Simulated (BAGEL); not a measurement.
# C3H3F (SMILES C=C[C]F): levels of theory compared

We compute a comparison of 3 runs (UHF/STO-3G, ROHF/aug-cc-pVDZ, UHF/aug-cc-pVDZ) of C3H3F. 

Program for the calculation: BAGEL 1.2.2.

### 1 The system as given

The species is C3H3F (7 atoms), meant as a triplet with charge 0. SMILES: `C=C[C]F`. One bond was lengthened or shortened from a relaxed shape.

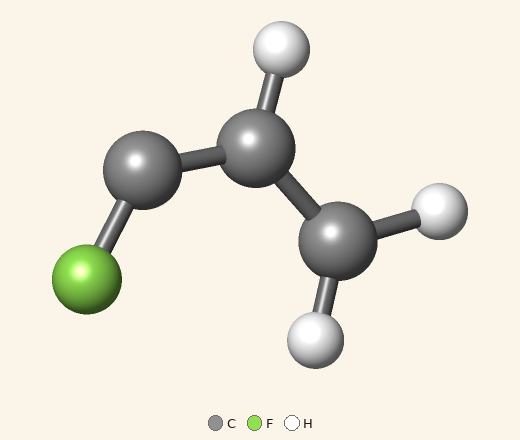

The structure, seen from a chosen angle (carbon grey, fluorine green, hydrogen white).

### 2 A single-point energy at UHF/STO-3G (density fitting with qzvpp-jkfit) (run 1)

Contents of input.json:

```json
{ "bagel" : [

{
  "title" : "molecule",
  "basis" : "sto-3g",
  "df_basis" : "qzvpp-jkfit",
  "angstrom" : true,
  "geometry" : [
    { "atom" : "C", "xyz" : [      -0.084472,       0.722597,      -0.396233 ] },
    { "atom" : "C", "xyz" : [       0.185488,      -0.258423,       0.537127 ] },
    { "atom" : "C", "xyz" : [      -0.018562,      -1.584183,       0.351897 ] },
    { "atom" : "F", "xyz" : [      -0.496412,      -2.221193,      -0.702283 ] },
    { "atom" : "H", "xyz" : [      -0.488772,       0.476427,      -1.360613 ] },
    { "atom" : "H", "xyz" : [       0.137690,       1.908930,      -0.133130 ] },
    { "atom" : "H", "xyz" : [       0.591138,       0.027267,       1.497297 ] }
  ]
},

{
  "title" : "uhf",
  "nopen" : 2
},

{
  "title" : "print",
  "file" : "orbitals.molden",
  "orbitals" : true
}

]}
```

Started as:

```bash
$ BAGEL_NUM_THREADS=1 BAGEL input.json > input.out
```

Standard output:

```text
* using 1 threads per process

  ===============================================================
  ===============================================================

  *** Geometry ***

  { "atom" : "C", "xyz" : [     -0.159629,      1.365510,     -0.748772 ] },
  { "atom" : "C", "xyz" : [      0.350522,     -0.488349,      1.015023 ] },
  { "atom" : "C", "xyz" : [     -0.035077,     -2.993672,      0.664989 ] },
  { "atom" : "F", "xyz" : [     -0.938083,     -4.197446,     -1.327123 ] },
  { "atom" : "H", "xyz" : [     -0.923645,      0.900317,     -2.571186 ] },
  { "atom" : "H", "xyz" : [      0.260196,      3.607355,     -0.251579 ] },
  { "atom" : "H", "xyz" : [      1.117089,      0.051527,      2.829481 ] },

  Number of auxiliary basis functions:      356

  Since a DF basis is specified, we compute 2- and 3-index integrals:
    o Being stored without compression. Storage requirement is 0.002 GB

  Number of basis functions:       23
  Number of electrons      :       30

    * METHOD: MOLECULE                             0.25

  *** Open-shell HF ***

  === Nuclear Repulsion ===
   100.0815955053

      * DIIS with orbital gradients will be used.

  === UHF iteration (sto-3g) ===
      0       -211.75352683          0.02947396           0.05
      1       -211.82257057          0.01119800           0.05
      2       -211.84263120          0.00540881           0.02
      3       -211.85025477          0.00281402           0.02
      4       -211.85767813          0.00077897           0.02
      5       -211.85895475          0.00028399           0.05
      6       -211.85926199          0.00008823           0.05
      7       -211.85930542          0.00004961           0.06
      8       -211.85932446          0.00001464           0.05
      9       -211.85932558          0.00000582           0.04
     10       -211.85932578          0.00000253           0.04
     11       -211.85932583          0.00000095           0.05
     12       -211.85932584          0.00000031           0.05
     13       -211.85932584          0.00000016           0.05
     14       -211.85932584          0.00000009           0.04
     15       -211.85932584          0.00000004           0.05
     16       -211.85932584          0.00000001           0.05
     17       -211.85932584          0.00000000           0.03
    * SCF iteration converged.

    * S^2 (UHF) is 2.3073

    * Permanent dipole moment:
           (   -0.088939,    -0.216385,    -0.171489) a.u.

    * METHOD: UHF                                  0.94

    * METHOD: PRINT                                0.00

  ===============================================================
```

Wall time 1.7 s (1 thread of Intel Xeon at 2.50GHz (Skylake/Cascade Lake), shared host).

### 3 A single-point energy at ROHF/aug-cc-pVDZ (density fitting with qzvpp-jkfit) (run 2)

Contents of job.json:

```json
{ "bagel": [

{
  "title": "molecule",
  "basis": "aug-cc-pvdz.json",
  "df_basis": "qzvpp-jkfit",
  "angstrom": true,
  "geometry": [
    { "atom": "C", "xyz": [      -0.084472,       0.722597,      -0.396233 ] },
    { "atom": "C", "xyz": [       0.185488,      -0.258423,       0.537127 ] },
    { "atom": "C", "xyz": [      -0.018562,      -1.584183,       0.351897 ] },
    { "atom": "F", "xyz": [      -0.496412,      -2.221193,      -0.702283 ] },
    { "atom": "H", "xyz": [      -0.488772,       0.476427,      -1.360613 ] },
    { "atom": "H", "xyz": [       0.137690,       1.908930,      -0.133130 ] },
    { "atom": "H", "xyz": [       0.591138,       0.027267,       1.497297 ] }
  ]
},

{ "title": "rohf", "nopen": 2 },

{ "title": "print", "file": "orbitals.molden", "orbitals": true }

]}
```

The basis set aug-cc-pVDZ is read from a file made from the Basis Set Exchange's data (not shown).

Started as:

```bash
$ BAGEL_NUM_THREADS=1 BAGEL job.json > job.out
```

Standard output:

```text
* using 1 threads per process

  ===============================================================
  ===============================================================

  *** Geometry ***

  { "atom" : "C", "xyz" : [     -0.159629,      1.365510,     -0.748772 ] },
  { "atom" : "C", "xyz" : [      0.350522,     -0.488349,      1.015023 ] },
  { "atom" : "C", "xyz" : [     -0.035077,     -2.993672,      0.664989 ] },
  { "atom" : "F", "xyz" : [     -0.938083,     -4.197446,     -1.327123 ] },
  { "atom" : "H", "xyz" : [     -0.923645,      0.900317,     -2.571186 ] },
  { "atom" : "H", "xyz" : [      0.260196,      3.607355,     -0.251579 ] },
  { "atom" : "H", "xyz" : [      1.117089,      0.051527,      2.829481 ] },

  Number of auxiliary basis functions:      356

  Since a DF basis is specified, we compute 2- and 3-index integrals:
    o Being stored without compression. Storage requirement is 0.040 GB

  Number of basis functions:      119
  Number of electrons      :       30

    * METHOD: MOLECULE                             0.51

  *** Open-shell HF ***

  === Nuclear Repulsion ===
   100.0815955053

      * DIIS with orbital gradients will be used.

  === ROHF iteration (aug-cc-pvdz.json) ===
      0       -214.40402255          0.03164115           0.29
      1       -214.56910576          0.02317191           0.33
      2       -214.61998169          0.01437476           0.34
      3       -214.65925620          0.00229307           0.33
      4       -214.66064148          0.00085713           0.31
      5       -214.66120472          0.00050338           0.34
      6       -214.66147372          0.00039201           0.31
      7       -214.66165508          0.00039170           0.26
      8       -214.66178449          0.00038149           0.28
      9       -214.66195262          0.00038427           0.32
[... 14 lines of this table left out ...]
     24       -214.66390706          0.00000007           0.35
     25       -214.66390710          0.00000002           0.30
     26       -214.66390724          0.00000002           0.27
     27       -214.66390725          0.00000001           0.39
    * SCF iteration converged.

    * S^2 (ROHF) is 2.0000

    * Permanent dipole moment:
           (   -0.158227,    -0.417136,    -0.296986) a.u.

    * METHOD: ROHF                                 8.85

    * METHOD: PRINT                                0.03

  ===============================================================
```

Run time: 9.9 s. Hardware: 1 thread of Intel Xeon at 2.50GHz (Skylake/Cascade Lake), shared host.

### 4 A single-point energy at UHF/aug-cc-pVDZ (density fitting with qzvpp-jkfit) (run 3)

Contents of input.json:

```json
{ "bagel": [

{
  "title": "molecule",
  "basis": "aug-cc-pvdz.json",
  "df_basis": "qzvpp-jkfit",
  "angstrom": true,
  "geometry": [
    { "atom": "C", "xyz": [   -0.084472,    0.722597,   -0.396233 ] },
    { "atom": "C", "xyz": [    0.185488,   -0.258423,    0.537127 ] },
    { "atom": "C", "xyz": [   -0.018562,   -1.584183,    0.351897 ] },
    { "atom": "F", "xyz": [   -0.496412,   -2.221193,   -0.702283 ] },
    { "atom": "H", "xyz": [   -0.488772,    0.476427,   -1.360613 ] },
    { "atom": "H", "xyz": [    0.137690,    1.908930,   -0.133130 ] },
    { "atom": "H", "xyz": [    0.591138,    0.027267,    1.497297 ] }
  ]
},
{ "title": "uhf", "nopen": 2 },
{ "title": "print", "file": "orbitals.molden", "orbitals": true }

]}
```

The basis set aug-cc-pVDZ is read from a file made from the Basis Set Exchange's data (not shown).

Started as:

```bash
$ BAGEL_NUM_THREADS=1 BAGEL input.json > input.out
```

Standard output:

```text
* using 1 threads per process

  ===============================================================
  ===============================================================

  *** Geometry ***

  { "atom" : "C", "xyz" : [     -0.159629,      1.365510,     -0.748772 ] },
  { "atom" : "C", "xyz" : [      0.350522,     -0.488349,      1.015023 ] },
  { "atom" : "C", "xyz" : [     -0.035077,     -2.993672,      0.664989 ] },
  { "atom" : "F", "xyz" : [     -0.938083,     -4.197446,     -1.327123 ] },
  { "atom" : "H", "xyz" : [     -0.923645,      0.900317,     -2.571186 ] },
  { "atom" : "H", "xyz" : [      0.260196,      3.607355,     -0.251579 ] },
  { "atom" : "H", "xyz" : [      1.117089,      0.051527,      2.829481 ] },

  Number of auxiliary basis functions:      356

  Since a DF basis is specified, we compute 2- and 3-index integrals:
    o Being stored without compression. Storage requirement is 0.040 GB

  Number of basis functions:      119
  Number of electrons      :       30

    * METHOD: MOLECULE                             0.46

  *** Open-shell HF ***

  === Nuclear Repulsion ===
   100.0815955053

      * DIIS with orbital gradients will be used.

  === UHF iteration (aug-cc-pvdz.json) ===
      0       -214.40402255          0.03164115           0.22
      1       -214.58934283          0.02213878           0.26
      2       -214.64938836          0.01240325           0.21
      3       -214.68177972          0.00199771           0.23
      4       -214.68720599          0.00097941           0.21
      5       -214.68939252          0.00051096           0.28
      6       -214.69060560          0.00019178           0.24
      7       -214.69083618          0.00007463           0.27
      8       -214.69086724          0.00003215           0.33
      9       -214.69087793          0.00001202           0.28
     10       -214.69087979          0.00000524           0.24
     11       -214.69088029          0.00000255           0.25
     12       -214.69088044          0.00000155           0.27
     13       -214.69088048          0.00000095           0.22
     14       -214.69088050          0.00000050           0.29
     15       -214.69088051          0.00000023           0.26
     16       -214.69088051          0.00000011           0.22
     17       -214.69088051          0.00000006           0.25
     18       -214.69088051          0.00000004           0.25
     19       -214.69088051          0.00000001           0.27
     20       -214.69088051          0.00000001           0.28
    * SCF iteration converged.

    * S^2 (UHF) is 2.2160

    * Permanent dipole moment:
           (   -0.154129,    -0.503815,    -0.264824) a.u.

    * METHOD: UHF                                  5.72

    * METHOD: PRINT                                0.04

  ===============================================================
```

It took 6.9 s on 1 thread of Intel Xeon at 2.50GHz (Skylake/Cascade Lake), shared host.

### 5 Overview of the runs

```tsv
run	level	energy (Eh)	dipole moment (D)	⟨S²⟩	wall time
1	UHF/STO-3G (density fitting with qzvpp-jkfit)	-211.859326	0.74	2.307	1.7 s
2	ROHF/aug-cc-pVDZ (density fitting with qzvpp-jkfit)	-214.663907	1.36	2.000	9.9 s
3	UHF/aug-cc-pVDZ (density fitting with qzvpp-jkfit)	-214.690881	1.50	2.216	6.9 s
```

### 6 Outcome

| quantity | value |
| --- | --- |
| run 3: total energy | -214.69088 Eh |
| run 3: dipole moment | 1.50 D |
| run 3: ⟨S²⟩ | 2.216 |

What this shows: The dipole moment (its size) runs from 0.74 D (UHF/STO-3G) to 1.50 D (UHF/aug-cc-pVDZ). In run 1 the basis is minimal, so the values are rough. Spin contamination of the reference: run 1 ⟨S²⟩ = 2.31, run 3 ⟨S²⟩ = 2.22. All runs together took 19 s, the longest 9.9 s.
